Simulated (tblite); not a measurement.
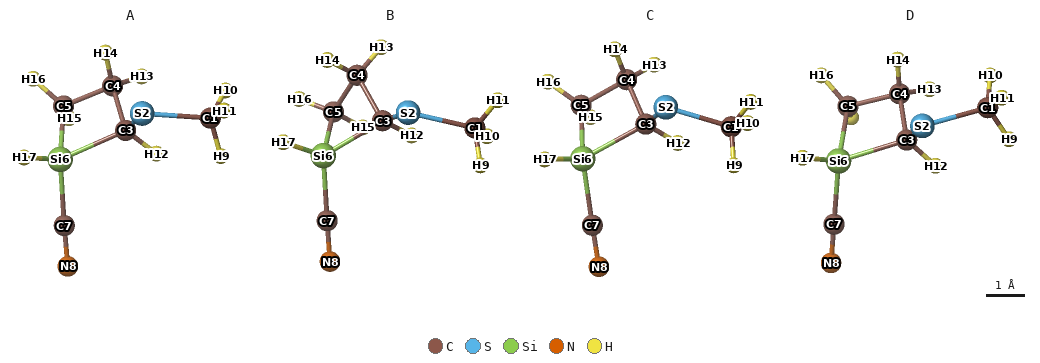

4 geometries from one relaxation of C₅H₉NSSi, in shuffled order. Style: ball-and-stick. Shown at a tilt.

These are results of tblite, GFN2-xTB geometry optimisation, gas phase, not measurements. 

**Put them in the order of the run, from the start to the converged end.**

B, C, A, D. They are steps 0, 39, 123, 190, at +1.184 eV, +0.099 eV, +0.035 eV relative to the last. H10 moves most after the best rigid fit: 1.72 Å. Largest moves by element: H 1.72 Å, C 0.79 Å, N 0.69 Å, S 0.44 Å, Si 0.20 Å. Some distances before and after: C3–Si6 1.834 → 1.921 Å, C1–H9 1.143 → 1.087 Å, Si6–C7 1.812 → 1.866 Å, S2–C3 1.770 → 1.818 Å. Bond angles that change, for instance: C3–C4–C5 86.8° → 100.1°, C1–S2–C3 109.7° → 99.5°, C7–Si6–H17 117.5° → 109.1°. Among other motions, torsion angles change about C1–S2 by about 50°, S2–C3 by about 50°, C3–C4 by about 40°. The energy falls by 1.184 eV in 190 geometry steps. The run took 1.3 s on 1 thread of Intel(R) Xeon(R) 6975P-C, on a shared host.
